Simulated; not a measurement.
C2H10OSi: several calculations on one system

**1. Relaxation**

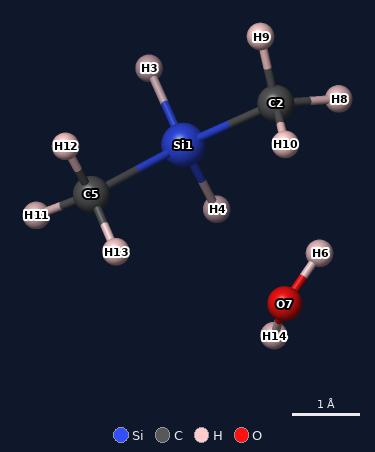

Starting structure of C$_{2}$H$_{10}$OSi. Style: ball-and-stick. Shown face on.

The run was meant to prepare an end point of a later path (reaction) calculation, from a guessed geometry; whether the relaxed structure still is that end point isn't judged here.

These are results of RKS r2SCAN-D4/6-31G* in the program, not measurements.

Input file:
```yaml
crystal:
  periodic: [false, false, false]
  atoms:
    - { symbol: Si, position_ang: [-0.863483, -0.262526, -0.337078] }
    - { symbol: C, position_ang: [0.462203, -1.514798, 0.114201] }
    - { symbol: H, position_ang: [-1.913232, -0.978298, -1.129477] }
    - { symbol: H, position_ang: [-1.568518, 0.239457, 0.88423] }
    - { symbol: C, position_ang: [-0.173199, 1.161209, -1.348101] }
    - { symbol: H, position_ang: [0.734081, 0.014162, 1.911574] }
    - { symbol: O, position_ang: [0.969739, 0.949526, 1.813168] }
    - { symbol: H, position_ang: [0.19259, -2.113259, 0.994582] }
    - { symbol: H, position_ang: [0.594672, -2.224815, -0.711944] }
    - { symbol: H, position_ang: [1.435426, -1.04306, 0.290092] }
    - { symbol: H, position_ang: [-0.96229, 1.860415, -1.649192] }
    - { symbol: H, position_ang: [0.312321, 0.792316, -2.26033] }
    - { symbol: H, position_ang: [0.572649, 1.704567, -0.757938] }
    - { symbol: H, position_ang: [0.20684, 1.415205, 2.186212] }
basis:
  gaussian: { orbitals: "6-31G*" }
hamiltonian:
  xc: r2scan
  dispersion: d4
relax:
  f_tol: 0.03
  max_steps: 50
output:
  orbitals: {}
```

Launched with:
```bash
dft run input.yaml --threads 2 --pin off --max-ram 3072MiB --backend cpu --events-out ev --progress --plain --runs-dir out
```

Question: What does the optimiser find from here?

Answer: Over 13 accepted moves (17 points after the start) the energy falls by 0.073 eV. Largest force component: 0.27 eV/Å at the start, 0.0018 eV/Å at the end. The line search rejected the trial steps at points 2, 9, 12, 16 of the run, counted from 0. The forces were under the threshold at step 10 (counted from 0), but the run went on from there. The largest move after the best rigid fit is that of H6, 0.65 Å. By element the largest moves are H 0.65 Å, O 0.29 Å, C 0.19 Å, Si 0.10 Å. Among the angles between lasting bonds that change: Si1–C2–H10 112.2° → 109.9°, C2–Si1–H3 107.6° → 109.9°. Among other motions, groups turn about Si1–C2 by about 20°.

History of the run:

| step | E − E(0), eV | largest force component, eV/Å | note |
| --- | --- | --- | --- |
| 0 | 0.0000 | 0.2691 |  |
| 1 | -0.0339 | 0.6318 |  |
| 2 | -0.0298 | 1.0566 | rejected |
| 3 | -0.0498 | 0.2234 |  |
| 4 | -0.0548 | 0.3572 |  |
| 5 | -0.0596 | 0.1464 |  |
| 6 | -0.0653 | 0.2324 |  |
| 7 | -0.0665 | 0.1645 |  |
| 8 | -0.0674 | 0.3376 |  |
| 9 | -0.0673 | 0.1430 | rejected |
| 10 | -0.0720 | 0.0177 |  |
| 11 | -0.0724 | 0.1117 |  |
| 12 | -0.0660 | 0.2067 | rejected |
| 13 | -0.0726 | 0.0625 |  |
| 14 | -0.0730 | 0.0024 |  |
| 15 | -0.0730 | 0.0570 |  |
| 16 | -0.0720 | 0.1630 | rejected |
| 17 | -0.0732 | 0.0018 |  |

The structure at the end:

```xyz
14

Si   -0.8893   -0.3609   -0.3582
C     0.4326   -1.6532   -0.0110
H    -2.0070   -0.9747   -1.1399
H    -1.4960    0.1062    0.9314
C    -0.1792    1.1053   -1.2979
H     0.6939    0.4090    2.4252
O     1.0753    1.1747    1.9703
H     0.0474   -2.4850    0.5911
H     0.8212   -2.0723   -0.9475
H     1.2723   -1.1935    0.5240
H    -0.9269    1.8908   -1.4612
H     0.1947    0.7923   -2.2808
H     0.6618    1.5338   -0.7397
H     0.2993    1.7277    1.7944
```

After the run, drawn alike:

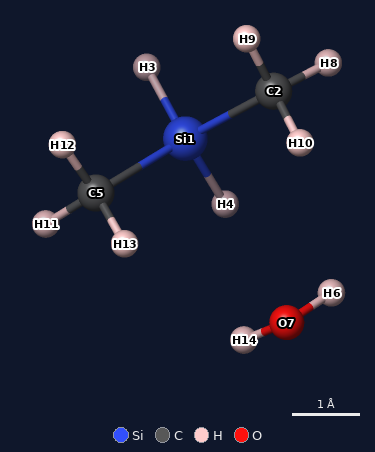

**2. Relaxation**

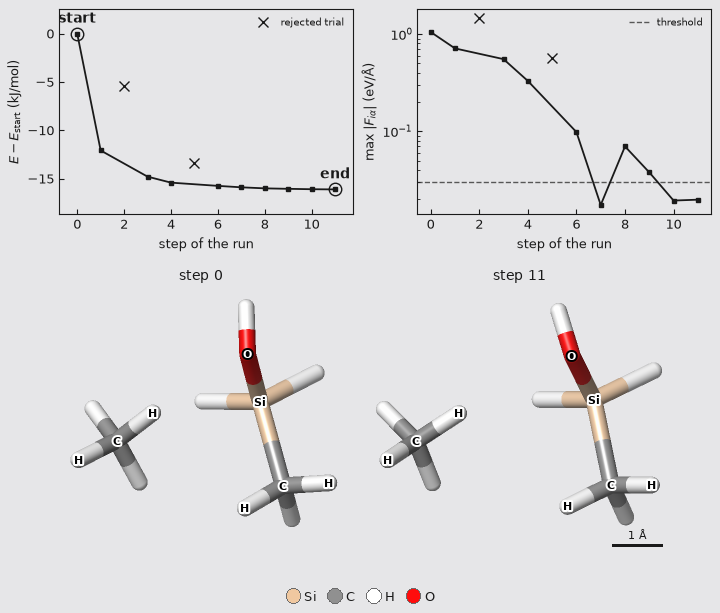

First and last geometry of a relaxation of C$_{2}$H$_{10}$OSi, with the history of the run. Style: stick. Shown at a tilt.

The run was meant to prepare an end point of a later path (reaction) calculation, from a guessed geometry; whether the relaxed structure still is that end point isn't judged here.

Method: RKS r2SCAN-D4/6-31G*.

Input file:
```yaml
crystal:
  periodic: [false, false, false]
  atoms:
    - { symbol: Si, position_ang: [-1.014978, 0.699522, 0.295504] }
    - { symbol: C, position_ang: [1.028952, -1.742959, 0.209258] }
    - { symbol: H, position_ang: [-1.507877, -0.70317, 0.278568] }
    - { symbol: H, position_ang: [-2.226646, 1.549873, 0.508013] }
    - { symbol: C, position_ang: [-0.177703, 1.21358, -1.288527] }
    - { symbol: H, position_ang: [1.169713, -0.822405, 0.762692] }
    - { symbol: O, position_ang: [0.104743, 1.011546, 1.574244] }
    - { symbol: H, position_ang: [0.332843, -2.394217, 0.748846] }
    - { symbol: H, position_ang: [0.62865, -1.54528, -0.788189] }
    - { symbol: H, position_ang: [1.99347, -2.258214, 0.11] }
    - { symbol: H, position_ang: [-0.837891, 1.044758, -2.148513] }
    - { symbol: H, position_ang: [0.758185, 0.673947, -1.464343] }
    - { symbol: H, position_ang: [0.051487, 2.284791, -1.24696] }
    - { symbol: H, position_ang: [-0.303148, 0.988327, 2.449407] }
basis:
  gaussian: { orbitals: "6-31G*" }
hamiltonian:
  xc: r2scan
  dispersion: d4
relax:
  f_tol: 0.03
  max_steps: 50
```

Launched with:
```bash
dft run input.yaml --threads 2 --pin off --max-ram 3072MiB --backend cpu --events-out ev --progress --plain --runs-dir out
```

> Did the run converge, and what did it change?

It converged. The energy falls by 16.1 kJ/mol in 9 accepted moves (11 points after the start). Largest force component: 1.1 eV/Å at the start, 0.02 eV/Å at the end. The line search rejected the trial steps at points 2, 5 of the run, counted from 0. The forces were under the threshold at step 7 (counted from 0), but the run went on from there. H8 moves most after the best rigid fit: 0.60 Å. By element the largest moves are H 0.60 Å, C 0.40 Å, Si 0.33 Å, O 0.19 Å. Near-neighbour distances that change, for instance: Si1–O7 1.728 → 1.671 Å, C2–H6 1.083 → 1.094 Å, Si1–H3 1.487 → 1.497 Å. Bond angles that change, for instance: Si1–O7–H14 113.1° → 115.9°, H3–Si1–C5 113.5° → 110.9°, H4–Si1–O7 108.5° → 111.0°. Cost: 37 s on 2 threads of Intel(R) Xeon(R) Platinum 8259CL CPU @ 2.50GHz (Skylake/Cascade Lake) (shared host), peak memory 0.17 GiB.

Limits of the set-up: the start holds two separate molecules, 2.3 Å apart at their closest, whose relative position is a soft coordinate.

**3. Path**

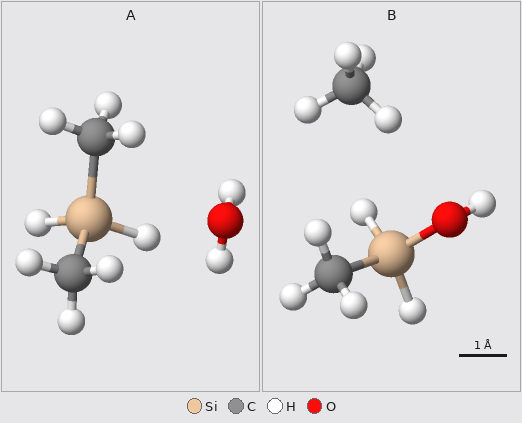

The two relaxed end points of a path for C2H10OSi, made up at the start of C₂H₈Si and H2O. The picture is a ball-and-stick view, seen at a tilt.

All numbers below come from RKS r2SCAN-D4/6-31G*.

Run with 7 movable images; climbing image; force threshold 0.05 eV/Å; iteration limit 60.

Start:
```xyz
14

Si   -0.8912   -0.3589   -0.3554
C     0.4295   -1.6540   -0.0143
H    -2.0128   -0.9699   -1.1338
H    -1.4925    0.1079    0.9368
C    -0.1819    1.1070   -1.2961
H     0.7033    0.4052    2.4231
O     1.0844    1.1707    1.9677
H     0.0450   -2.4857    0.5883
H     0.8141   -2.0728   -0.9527
H     1.2720   -1.1964    0.5182
H    -0.9287    1.8940   -1.4559
H     0.1880    0.7944   -2.2806
H     0.6619    1.5334   -0.7404
H     0.3088    1.7252    1.7951
```

End:
```xyz
14

Si   -1.1847    0.9979    0.2172
C     1.2315   -2.0655    0.3547
H    -1.7985   -0.3658    0.1533
H    -2.3063    1.9731    0.3968
C    -0.2390    1.3759   -1.3438
H     1.1313   -1.0846    0.8282
O    -0.0864    1.1114    1.4716
H     0.6766   -2.8116    0.9323
H     0.8252   -2.0247   -0.6611
H     2.2875   -2.3488    0.3130
H    -0.8912    1.3208   -2.2244
H     0.5829    0.6635   -1.4825
H     0.1912    2.3839   -1.3028
H    -0.4202    0.8746    2.3474
```

Predict the minimum-energy path and its barrier.

Forward barrier 185.3 kJ/mol, backward barrier 283.2 kJ/mol, with image 4 at the top; the reaction energy is −97.8 kJ/mol. Breaking: H6–O7 (0.97 → 1.19 at the top → 2.59 Å), Si1–C2 (1.88 → 2.24 at the top → 3.90 Å). Forming: C2–H6 (3.20 → 1.42 at the top → 1.09 Å), Si1–O7 (3.41 → 1.94 at the top → 1.67 Å). The band converged in 17 iterations. The largest component of the band force went from 22 to 0.025 eV/Å. The climbing image converged on the top of the path. Its vibrational analysis gives one imaginary mode (1252i cm⁻¹), as a transition state must have.

Energies of the converged images:

```csv
image,path (Å),E (kJ/mol)
0,0.00,0.0
1,0.94,1.8
2,1.87,12.4
3,2.81,62.6
4,3.74,185.3
5,4.55,13.3
6,5.37,-76.9
7,6.18,-96.5
8,6.99,-97.8
```

The geometry at the top of the path:

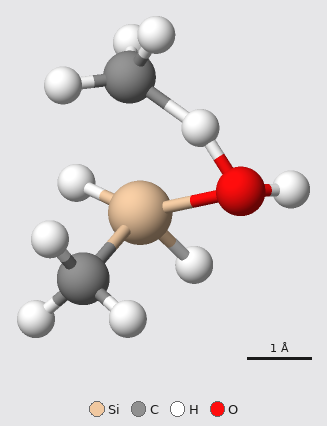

Limits of the set-up: the start holds two separate molecules, 2.6 Å apart at their closest, whose relative position is a soft coordinate.

Cost: 6.7 min on 2 threads of Intel(R) Xeon(R) Platinum 8259CL CPU @ 2.50GHz (Skylake/Cascade Lake), on a shared host, peak memory 0.19 GiB.
